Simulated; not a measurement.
# Unstable phonons of PbO

PbO, hexagonal, space group P6₃mc (No. 186); a = 4.171 Å and c = 5.598 Å. The phonons were computed with PBEsol by density-functional perturbation theory on 3 × 3 × 2 wavevectors (a plane-wave cutoff of 420 eV and 9 × 9 × 4 k-points), at the computed lattice constants.

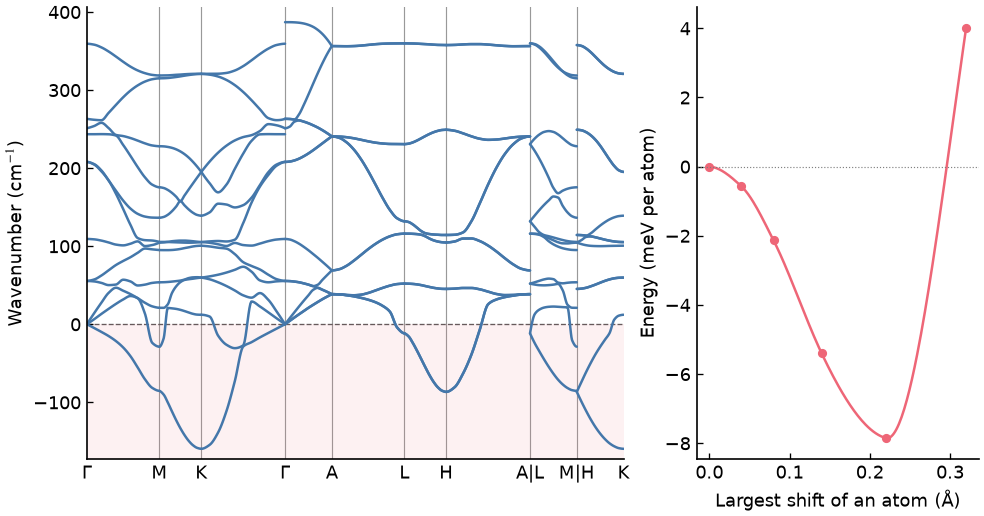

Imaginary frequencies are drawn below zero, as usual. Two branches dip below zero; the softest mode has 160i cm⁻¹, at K. A static lattice of this kind isn't a minimum of the energy with PBEsol: displacing the atoms along the softest mode lowers it. In it O has 100 % of the kinetic energy. The right-hand panel shows the energy as the atoms are moved along this pattern in the fixed cell: it falls to −7.9 meV per atom at a shift of about 0.22 Å and then rises again, one side of a double well. Interpolated over the whole Brillouin zone, roughly 10 % of the modes are imaginary. Vibrations at finite temperature, which this calculation leaves out, can still hold such a structure together.

The structure was drawn up for calculations; no measured crystal of this kind stands behind it.

Measured cost: 8.5 min on 4 threads of Arm Neoverse V1, shared host (DFPT phonons, PBEsol, PbO, 4 atoms, k-mesh 9×9×4, cutoff 420 eV, q-mesh 3×3×2).
